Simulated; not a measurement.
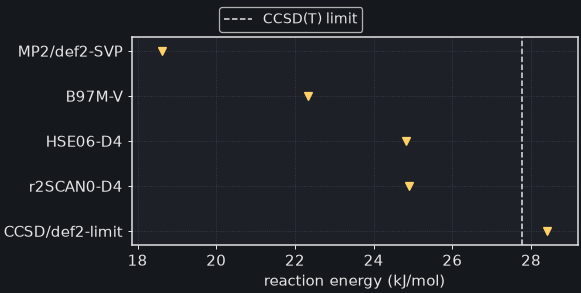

Electronic reaction energy of C₂H₆AlFS (C[S][Al]([CH3])[F]) + GeH₂Cl₂ ([Cl][GeH2][Cl]) → C₂H₆AlClS (C[S][Al]([CH3])[Cl]) + GeH₂ClF ([F][GeH2][Cl]) (SMILES in brackets) at several levels (functionals in def2-TZVPP unless a basis is named), isolated molecules at PBE0-D4 triple-zeta geometries, minima by their frequencies, no zero-point or thermal terms. The line is frozen-core CCSD(T) at the basis limit (MP2 extrapolated from triple and quadruple zeta, plus CCSD(T) less MP2 in a smaller set). The distance of MP2/def2-SVP to the limit includes basis error.

Question: Which level comes closest to the line (CCSD(T) limit), and which misses most?

Answer: Closest CCSD/def2-limit (28.4 kJ/mol), against 27.8 kJ/mol; farthest MP2/def2-SVP (18.6 kJ/mol).

Question: What do zero-point energy and temperature add?

Answer: Zero-point change 0.1 kJ/mol; at 298.15 K and 1 bar the CCSD(T) limit plus thermal terms gives an enthalpy of reaction of 27.9 and a free energy of 26.2 kJ/mol (harmonic PBE0-D4 modes, ideal gas).

Note: no scalar relativity up to krypton; outer-core shells are correlated without core-valence functions, which makes the correlated values less sure; one conformer of each flexible molecule.
